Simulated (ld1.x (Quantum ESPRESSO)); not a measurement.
# Pseudopotential generation for Lu: ultrasoft, PBE

Task: generate the file, and judge it by its errors in other configurations, its logarithmic derivatives, its ghosts and its cutoff.

Method: ld1.x (Quantum ESPRESSO) 7.5, PBE, scalar-relativistic.

**1. The design**

Typed settings, in words:

| Item | Value |
| --- | --- |
| element | lutetium (Lu, Z = 71) |
| type | ultrasoft |
| frozen core | [Kr] 4d10 |
| valence charge | 25 |
| reference configuration | 4f14 5s2 5p6 5d1 6s2 6p0 |
| partial waves | 5s (bound): rcut 1.50, rcutus 1.65 bohr; 6s (bound): rcut 1.50, rcutus 1.65 bohr; 5p (bound): rcut 1.95, rcutus 2.35 bohr; 6p (bound, empty): rcut 1.95, rcutus 2.35 bohr; 5d (bound): rcut 2.65, rcutus 3.20 bohr; 5d channel at 1.15 Ry: rcut 2.65, rcutus 3.20 bohr; 4f (bound): rcut 0.85, rcutus 0.95 bohr; 4f channel at -0.2 Ry: rcut 0.85, rcutus 0.95 bohr |
| local potential | all-electron potential smoothed inside 2.80 bohr (lloc = -1) |
| core correction | Bessel-smoothed model core inside 0.45 bohr |
| augmentation charge | PSQ, radius 0.70 bohr |

An earlier all-electron run gives the scale for the radii.

All-electron outer shells of the reference configuration (PBE, scalar-relativistic, ld1.x):

```tsv
shell	level (eV)	outermost node (bohr)	outermost maximum (bohr)
4p	-358.18	0.25	0.47
4d	-191.92	0.23	0.48
5s	-61.06	0.57	1.04
5p	-31.66	0.61	1.19
4f	-9.62	–	0.47
6s	-4.66	1.41	3.08
5d	-1.75	0.68	1.84
6p	-1.34	1.73	4.26
```

**2. The generation run**

File Lu.in:

```
 &input
   title='Lu', zed=71., rel=1, dft='PBE', iswitch=3,
   config='[Xe] 4f14 5d1 6s2 6p0',
   nld=4, rlderiv=3.50, eminld=-6.0, emaxld=5.0, deld=0.02
 /
 &inputp
   pseudotype=3, tm=.true., lloc=-1, rcloc=2.80,
   nlcc=.true., new_core_ps=.true., rcore=0.45,
   which_augfun='PSQ', rmatch_augfun=0.70,
   file_pseudopw='Lu.UPF', file_wfcaegen='ae.wfc', file_wfcncgen='nc.wfc', file_beta='beta', file_chi='chi', file_wfcusgen='us.wfc'
 /
8
5S  1  0   2.00   0.00  1.50  1.65  0.0
6S  2  0   2.00   0.00  1.50  1.65  0.0
5P  2  1   6.00   0.00  1.95  2.35  0.0
6P  3  1   0.00   0.00  1.95  2.35  0.0
5D  3  2   1.00   0.00  2.65  3.20  0.0
5D  3  2   0.00   1.15  2.65  3.20  0.0
4F  4  3  14.00   0.00  0.85  0.95  0.0
4F  4  3   0.00  -0.20  0.85  0.95  0.0
 &test
   configts(1)='4f14 5s2 5p6 5d1 6s2 6p0'
 /
```

Run with:

```
$ ld1.x < Lu.in > Lu.out
```

Output in Lu.out (without the banner and most projector matrices):

```text
     Program LD1 v.7.5
     --------------------------- All-electron run ----------------------------

     Lu
     scalar relativistic calculation

     atomic number is 71.00
     dft =PBE   lsd =0 sic =0 latt =0  beta=0.20 tr2=1.0E-14
     Exchange-correlation= PBE
                           (   1   4   3   4   0   0   0)
     mesh =1271 r(mesh) = 100.71756 a.u. xmin = -7.00 dx = 0.01250
     1 Ry =  13.60569312 eV, c = 137.03599908

     n l     nl                  e(Ry)          e(Ha)          e(eV)
     1 0     1S 1( 2.00)     -4648.5360     -2324.2680    -63246.5547
     2 0     2S 1( 2.00)      -791.2845      -395.6422    -10765.9736
     2 1     2P 1( 6.00)      -696.0548      -348.0274     -9470.3078
     3 0     3S 1( 2.00)      -179.3236       -89.6618     -2439.8215
     3 1     3P 1( 6.00)      -150.7516       -75.3758     -2051.0794
     4 0     4S 1( 2.00)       -35.6988       -17.8494      -485.7065
     4 1     4P 1( 6.00)       -26.3256       -13.1628      -358.1779
     3 2     3D 1(10.00)      -116.4756       -58.2378     -1584.7315
     5 0     5S 1( 2.00)        -4.4877        -2.2439       -61.0585
     5 1     5P 1( 6.00)        -2.3270        -1.1635       -31.6611
     4 2     4D 1(10.00)       -14.1055        -7.0527      -191.9148
     4 3     4F 1(14.00)        -0.7073        -0.3537        -9.6238
     5 2     5D 1( 1.00)        -0.1286        -0.0643        -1.7493
     6 0     6S 1( 2.00)        -0.3424        -0.1712        -4.6591
     6 1     6P 1( 0.00)        -0.0988        -0.0494        -1.3448

     final scf error:  8.3E-15 reached in  37 iterations

     Etot =  -29126.697660 Ry,  -14563.348830 Ha, -396288.910042 eV

     Ekin =   31830.985536 Ry,   15915.492768 Ha,  433082.621009 eV
     Encl =  -71781.075823 Ry,  -35890.537911 Ha, -976631.289685 eV
     Eh   =   11423.681959 Ry,    5711.840979 Ha,  155427.111063 eV
     Exc  =    -600.289331 Ry,    -300.144666 Ha,   -8167.352428 eV

     normalization and overlap integrals

     s(1S/1S) =  1.000000  <r> =   0.0193  <r2> =    0.0005  r(max) =   0.0121
     s(2S/2S) =  1.000000  <r> =   0.0818  <r2> =    0.0079  r(max) =   0.0689
     s(2P/2P) =  1.000000  <r> =   0.0729  <r2> =    0.0065  r(max) =   0.0564
     s(3S/3S) =  1.000000  <r> =   0.2126  <r2> =    0.0517  r(max) =   0.1969
     s(3P/3P) =  1.000000  <r> =   0.2123  <r2> =    0.0523  r(max) =   0.1920
     s(4S/4S) =  1.000000  <r> =   0.4779  <r2> =    0.2579  r(max) =   0.4437
     s(4P/4P) =  1.000000  <r> =   0.5078  <r2> =    0.2935  r(max) =   0.4664
     s(3D/3D) =  1.000000  <r> =   0.1925  <r2> =    0.0434  r(max) =   0.1572
     s(5S/5S) =  1.000000  <r> =   1.1711  <r2> =    1.5453  r(max) =   1.0380
     s(5P/5P) =  1.000000  <r> =   1.3946  <r2> =    2.2180  r(max) =   1.1910
     s(4D/4D) =  1.000000  <r> =   0.5475  <r2> =    0.3481  r(max) =   0.4782
     s(4F/4F) =  1.000000  <r> =   0.7246  <r2> =    0.7011  r(max) =   0.4664
     s(5D/5D) =  1.000000  <r> =   2.9304  <r2> =   11.0633  r(max) =   1.8447
     s(6S/6S) =  1.000000  <r> =   3.6444  <r2> =   15.1664  r(max) =   3.0797
     s(6P/6P) =  1.000000  <r> =   5.3952  <r2> =   33.9240  r(max) =   4.2623

     ------------------------ End of All-electron run ------------------------

     --------------------- Generating US pseudopotential ---------------------

      Generating local potential from pseudized AE potential:
      Matching radius rcloc =   2.8000

      Local pseudo, rcloc= 2.822 Estimated cut-off energy=     3.03 Ry

      Computing core charge for nlcc:

       r > 0.45 : true rho core
      Core charge pseudized with two Bessel functions
      Integrated core pseudo-charge :  21.18
      Wfc-us  5S rcutus= 1.669  Estimated cut-off energy=    19.12 Ry
      Wfc-us  6S rcutus= 1.669  Estimated cut-off energy=    36.68 Ry
      Wfc-us  5P rcutus= 2.369  Estimated cut-off energy=    15.36 Ry
      Wfc-us  6P rcutus= 2.369  Estimated cut-off energy=    28.69 Ry
      Wfc-us  5D rcutus= 3.197  Estimated cut-off energy=    11.20 Ry
      Wfc-us  5D rcutus= 3.197  Estimated cut-off energy=    21.19 Ry
      Wfc-us  4F rcutus= 0.939  Estimated cut-off energy=   178.93 Ry
      Wfc-us  4F rcutus= 0.939  Estimated cut-off energy=   182.62 Ry

     Q pseudized with Bessel functions
     Expected ecutrho=    1129.9646 due to l1=  3   l2=  3

     ------------------- End of pseudopotential generation -------------------

     [... the all-electron block is printed once more ...]


     Computing logarithmic derivative in   3.51166
     Computing logarithmic derivative in   3.51166
     Computing the partial wave expansion
     R is outside the sphere for l=    0 j= 0.00
     R is outside the sphere for l=    0 j= 0.00
     R is outside the sphere for l=    1 j= 0.00
     R is outside the sphere for l=    1 j= 0.00
     R is outside the sphere for l=    2 j= 0.00
     R is outside the sphere for l=    2 j= 0.00
     R is outside the sphere for l=    3 j= 0.00
     R is outside the sphere for l=    3 j= 0.00

     ---------------------- Testing the pseudopotential ----------------------

     Lu
     scalar relativistic calculation

     atomic number is 71.00   valence charge is 25.00
     dft =PBE   lsd =0 sic =0 latt =0  beta=0.20 tr2=1.0E-14
     mesh =1271 r(mesh) = 100.71756 xmin = -7.00 dx = 0.01250

     n l     nl             e AE (Ry)        e PS (Ry)    De AE-PS (Ry)
     4 3     4F   1(14.00)       -0.70733       -0.70729       -0.00005
     1 0     5S   1( 2.00)       -4.48772       -4.48768       -0.00003
     2 1     5P   1( 6.00)       -2.32704       -2.32702       -0.00003
     3 2     5D   1( 1.00)       -0.12857       -0.12856       -0.00001
     2 0     6S   1( 2.00)       -0.34244       -0.34243       -0.00000
     3 1     6P   1( 0.00)       -0.09884       -0.09884       -0.00000

     eps = 1.1E-15  iter =  6

     Etot =  -29126.697660 Ry,  -14563.348830 Ha, -396288.910042 eV
     Etotps =  -632.253855 Ry,    -316.126927 Ha,   -8602.251922 eV

     Ekin =     238.873681 Ry,     119.436840 Ha,    3250.041993 eV
     Encl =   -1063.148454 Ry,    -531.574227 Ha,  -14464.871604 eV
     Ehrt =     528.404859 Ry,     264.202430 Ha,    7189.314361 eV
     Ecxc =    -149.108052 Ry,     -74.554026 Ha,   -2028.718403 eV
     (Ecc =     -78.093490 Ry,     -39.046745 Ha,   -1062.516053 eV)
     Epseu=    -187.275889 Ry,     -93.637944 Ha,   -2548.018269 eV

     ---------------------- End of pseudopotential test ----------------------
```

Run time: 2.7 s. Hardware: 1 thread of Neoverse-V1, shared host. This counts the later configuration tests of the new file too.

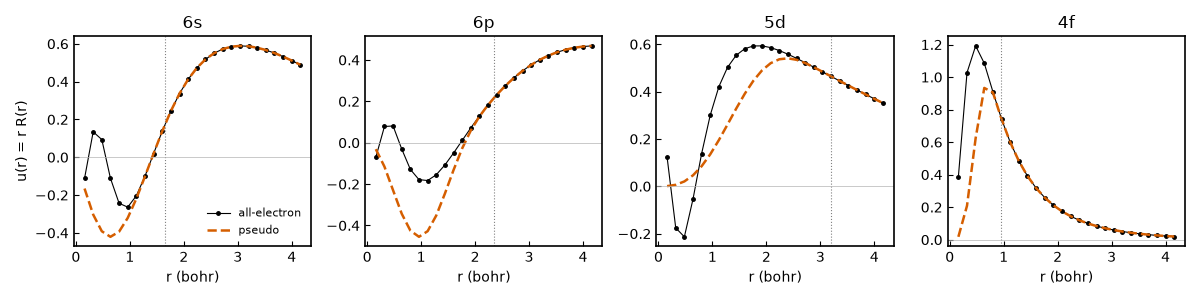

Bound waves of the atom and their pseudo partners (6s, 6p, 5d, 4f), with the matching radii dotted. The curves join 26 sampled radii, too few to resolve the innermost nodes.

**3. Testing the new file in other configurations**

File Lu.test.in:

```
 &input
   title='Lu', zed=71., rel=1, dft='PBE', iswitch=2,
   config='[Xe] 4f14 5d1 6s2 6p0'
 /
 &test
   file_pseudo='Lu.UPF', nconf=8,
   configts(1)='4f14 5s2 5p6 5d1 6s2 6p0',
   configts(2)='4f14 5s2 5p6 5d1 6s1 6p0',
   configts(3)='4f14 5s2 5p6 5d1 6s0 6p0',
   configts(4)='4f14 5s2 5p6 5d0 6s0 6p0',
   configts(5)='4f14 5s2 5p6 5d1.5 6s1.5 6p0',
   configts(6)='4f14 5s1 5p6 5d1 6s2 6p0',
   configts(7)='4f14 5s2 5p6 5d2 6s0 6p0',
   configts(8)='4f14 5s2 5p5 5d1 6s2 6p0'
 /
```

Run with:

```
$ ld1.x < Lu.test.in > Lu.test.out
```

Lu.test.out, the pseudopotential blocks, each with the warnings that came before it:

```text
     ---------------------- Testing the pseudopotential ----------------------

     Lu
     scalar relativistic calculation

     atomic number is 71.00   valence charge is 25.00
     dft =PBE   lsd =0 sic =0 latt =0  beta=0.20 tr2=1.0E-14
     mesh =1271 r(mesh) = 100.71756 xmin = -7.00 dx = 0.01250

     n l     nl             e AE (Ry)        e PS (Ry)    De AE-PS (Ry)
     4 3     4F   1(14.00)       -0.70733       -0.70729       -0.00005
     1 0     5S   1( 2.00)       -4.48772       -4.48768       -0.00003
     2 1     5P   1( 6.00)       -2.32704       -2.32702       -0.00003
     3 2     5D   1( 1.00)       -0.12857       -0.12856       -0.00001
     2 0     6S   1( 2.00)       -0.34244       -0.34243       -0.00000
     3 1     6P   1( 0.00)       -0.09884       -0.09884       -0.00000

     eps = 1.1E-15  iter =  6

     Etot =  -29126.697660 Ry,  -14563.348830 Ha, -396288.910042 eV
     Etotps =  -632.253854 Ry,    -316.126927 Ha,   -8602.251920 eV

     Ekin =     238.873681 Ry,     119.436840 Ha,    3250.041995 eV
     Encl =   -1063.148454 Ry,    -531.574227 Ha,  -14464.871603 eV
     Ehrt =     528.404859 Ry,     264.202430 Ha,    7189.314360 eV
     Ecxc =    -149.108052 Ry,     -74.554026 Ha,   -2028.718403 eV
     (Ecc =     -78.093490 Ry,     -39.046745 Ha,   -1062.516053 eV)
     Epseu=    -187.275889 Ry,     -93.637944 Ha,   -2548.018269 eV

     ---------------------- End of pseudopotential test ----------------------

     Warning: n=1, l=0 expected 0 nodes, found 1
     Warning: n=4, l=3 expected 0 nodes, found 1
     ---------------------- Testing the pseudopotential ----------------------

     Lu
     [...]
     n l     nl             e AE (Ry)        e PS (Ry)    De AE-PS (Ry)
     4 3     4F   1(14.00)       -1.20018       -1.19983       -0.00035
     1 0     5S   1( 2.00)       -4.98116       -4.98114       -0.00002
     2 1     5P   1( 6.00)       -2.82057       -2.82032       -0.00025
     3 2     5D   1( 1.00)       -0.57837       -0.57822       -0.00015
     2 0     6S   1( 1.00)       -0.75043       -0.75040       -0.00003
     3 1     6P   1( 0.00)       -0.44222       -0.44219       -0.00003

     eps = 9.1E-15  iter = 14

     Etot =  -29126.156336 Ry,  -14563.078168 Ha, -396281.544964 eV
     Etotps =  -631.712350 Ry,    -315.856175 Ha,   -8594.884380 eV
     dEtot_ae =       0.541323 Ry
     dEtot_ps =       0.541504 Ry,   Delta E=      -0.000181 Ry

     [...]
     ---------------------- End of pseudopotential test ----------------------

     ---------------------- Testing the pseudopotential ----------------------

     Lu
     [...]
     n l     nl             e AE (Ry)        e PS (Ry)    De AE-PS (Ry)
     4 3     4F   1(14.00)       -1.78679       -1.78614       -0.00066
     1 0     5S   1( 2.00)       -5.56918       -5.56945        0.00027
     2 1     5P   1( 6.00)       -3.40536       -3.40506       -0.00030
     3 2     5D   1( 1.00)       -1.10711       -1.10692       -0.00019
     2 0     6S   1( 0.00)       -1.21097       -1.21100        0.00003
     3 1     6P   1( 0.00)       -0.83773       -0.83773       -0.00000

     eps = 4.3E-15  iter =  9

     Etot =  -29125.180370 Ry,  -14562.590185 Ha, -396268.266270 eV
     Etotps =  -630.736050 Ry,    -315.368025 Ha,   -8581.601142 eV
     dEtot_ae =       1.517289 Ry
     dEtot_ps =       1.517804 Ry,   Delta E=      -0.000515 Ry

     [...]
     ---------------------- End of pseudopotential test ----------------------

     ---------------------- Testing the pseudopotential ----------------------

     Lu
     [...]
     n l     nl             e AE (Ry)        e PS (Ry)    De AE-PS (Ry)
     4 3     4F   1(14.00)       -2.66105       -2.65846       -0.00259
     1 0     5S   1( 2.00)       -6.44622       -6.44644        0.00022
     2 1     5P   1( 6.00)       -4.26010       -4.26038        0.00028
     3 2     5D   1( 0.00)       -1.84397       -1.84425        0.00028
     2 0     6S   1( 0.00)       -1.80314       -1.80328        0.00014
     3 1     6P   1( 0.00)       -1.33444       -1.33492        0.00048

     eps = 1.4E-15  iter = 10

     Etot =  -29123.713530 Ry,  -14561.856765 Ha, -396248.308892 eV
     Etotps =  -629.268833 Ry,    -314.634417 Ha,   -8561.638639 eV
     dEtot_ae =       2.984130 Ry
     dEtot_ps =       2.985021 Ry,   Delta E=      -0.000892 Ry

     [...]
     ---------------------- End of pseudopotential test ----------------------

     ---------------------- Testing the pseudopotential ----------------------

     Lu
     [...]
     n l     nl             e AE (Ry)        e PS (Ry)    De AE-PS (Ry)
     4 3     4F   1(14.00)       -0.66805       -0.66861        0.00056
     1 0     5S   1( 2.00)       -4.44652       -4.44678        0.00025
     2 1     5P   1( 6.00)       -2.28935       -2.28925       -0.00010
     3 2     5D   1( 1.50)       -0.11073       -0.11067       -0.00006
     2 0     6S   1( 1.50)       -0.33227       -0.33235        0.00008
     3 1     6P   1( 0.00)       -0.09651       -0.09654        0.00003

     eps = 9.3E-15  iter = 13

     Etot =  -29126.588831 Ry,  -14563.294415 Ha, -396287.429349 eV
     Etotps =  -632.144863 Ry,    -316.072432 Ha,   -8600.769016 eV
     dEtot_ae =       0.108829 Ry
     dEtot_ps =       0.108991 Ry,   Delta E=      -0.000162 Ry

     [...]
     ---------------------- End of pseudopotential test ----------------------
```

3 tests gave no usable energy difference (4f14 5s1 5p6 5d1 6s2 6p0; 4f14 5s2 5p6 5d2 6s0 6p0; 4f14 5s2 5p5 5d1 6s2 6p0); the test run stopped with "negative rho".

Energies count from the reference configuration 4f14 5s2 5p6 5d1 6s2 6p0; the error is all-electron less pseudo. A star marks tests that logged a warning.

| valence configuration | charge | ΔE all-electron (eV) | error AE − PS (meV) |
| --- | --- | --- | --- |
| 4f14 5s2 5p6 5d1 6s1 6p0 * | +1 | 7.365 | -2.5 |
| 4f14 5s2 5p6 5d1 6s0 6p0 | +2 | 20.644 | -7.0 |
| 4f14 5s2 5p6 5d0 6s0 6p0 | +3 | 40.601 | -12 |
| 4f14 5s2 5p6 5d1.5 6s1.5 6p0 | 0 | 1.481 | -2.2 |

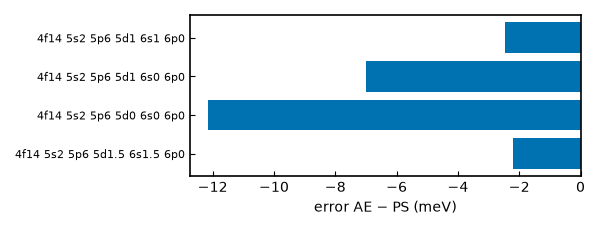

Error of the potential in each test configuration.

**4. Logarithmic derivatives**

Taken from the files of the generation run. The phase is arctan(r·u′/u) with u = r·R, unwrapped, with energies in Ry. A pole is an energy at which the radial function vanishes at the test radius. The pseudo phase is shifted by a multiple of π to meet the all-electron one at the reference energy. Levels narrower than the energy grid can be missing from the poles. The last column is the largest difference on the grid between −1 and +1 Ry.

| channel | radius (bohr) | reference (Ry) | poles AE | poles PS | window around the reference with phases within 0.05 rad (Ry) | largest difference near zero (rad) |
| --- | --- | --- | --- | --- | --- | --- |
| s | 3.51 | -0.34 | -4.49, 0.68 | -4.49, 0.67 | below 2.6 | 0.000 |
| p | 3.51 | -0.10 | -2.31, 1.65 | -2.31, 1.64 | below 3.2 | 0.001 |
| d | 3.51 | -0.13 | 0.20, 3.48 | 0.19, 3.18 | below 3.6 | 0.002 |
| f | 3.51 | -0.71 | -0.71, 2.40 | -0.71, 2.44 | below 3.5 | 0.001 |

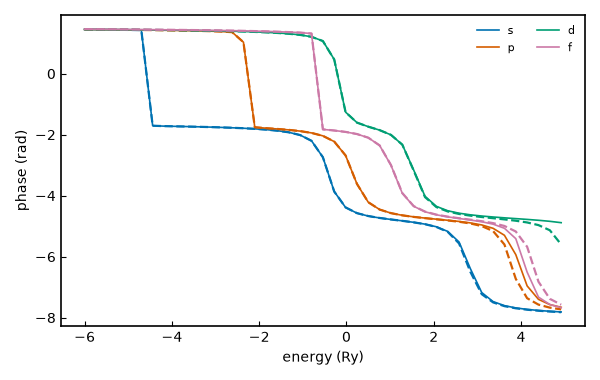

Phases by channel: all-electron solid, pseudo dashed.

**5. Cutoff and ghost test in a Bessel basis**

This step uses the generator's waves and projectors in a separate script. Basis: spherical Bessel functions vanishing at 20 bohr, q² up to the cutoff; potential fixed at the reference.

All-electron valence levels (Ry): 5s -4.4877, 6s -0.3424, 5p -2.3270, 6p -0.0988, 5d -0.1286, 4f -0.7073. The lowest levels of each channel (Ry) by cutoff; the last column sums, over occupied levels, occupation times the distance from the level at 400 Ry. A positive value at high cutoff is not a bound level.

```
cutoff (Ry)     s #1     s #2     p #1     p #2     d #1     f #1  Σ f·Δε (mRy)
          8  -4.2931  -0.3096  -2.2863  -0.0730  -0.1275   0.0969       11960.4
         18  -4.4858  -0.3404  -2.3266  -0.0924  -0.1286   0.0969       11270.2
         35  -4.4876  -0.3424  -2.3270  -0.0987  -0.1286   0.0969       11260.2
         55  -4.4877  -0.3424  -2.3270  -0.0988  -0.1286   0.0969       11259.7
         90  -4.4877  -0.3424  -2.3270  -0.0988  -0.1286  -0.0733        8876.7
        140  -4.4878  -0.3424  -2.3270  -0.0988  -0.1286  -0.6936         192.5
        230  -4.4878  -0.3424  -2.3270  -0.0988  -0.1286  -0.7066          10.5
        260  -4.4878  -0.3424  -2.3270  -0.0988  -0.1286  -0.7070           4.3
        400  -4.4878  -0.3424  -2.3270  -0.0988  -0.1286  -0.7073           0.0
```

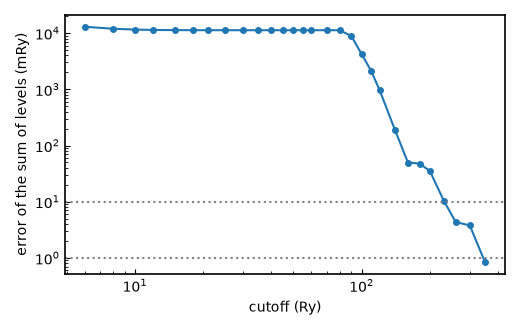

Occupation-weighted error of the valence levels against the cutoff; the dotted lines mark 10 and 1 mRy.

The sum stays within 10 mRy from 260 Ry and within 1 mRy only somewhere over 300 Ry. The sum leaves out empty levels, which can need more. Ghost test: no level below the all-electron spectrum of its channel (s, p, d, f tested).

**6. Results**

| quantity | value |
| --- | --- |
| cutoffs for 10 and 1 mRy, occupied levels | 260 Ry and over 300 Ry |
| bound ghosts | none found |
| largest test error (AE − PS) | -12 meV, for 4f14 5s2 5p6 5d0 6s0 6p0 (3 tests unsolved) |
| largest phase difference near zero energy, channels read | 0.002 rad |
| lowest eigenvalue of the overlap (Bessel basis) | 0.090 (p) |
| density cutoff estimated by the generator | 1130 Ry |

What this shows: By total energies transferability is good where solved: the largest error is 12 meV on 40.6 eV, for 4f14 5s2 5p6 5d0 6s0 6p0. The test run broke off, so later configurations gave nothing; the verdict rests on few tests. The potential is very hard: the looser tolerance needs 260 Ry. The tighter tolerance needs over 300 Ry, and converged work needs a cutoff nearer that. The slowest occupied level is 4f: taken alone it needs 230 Ry to come within 1 mRy, against 25 Ry for 6s. The Bessel-basis test finds no level below the valence levels. Near zero energy the phases of the channels with partial waves agree within 0.002 rad.
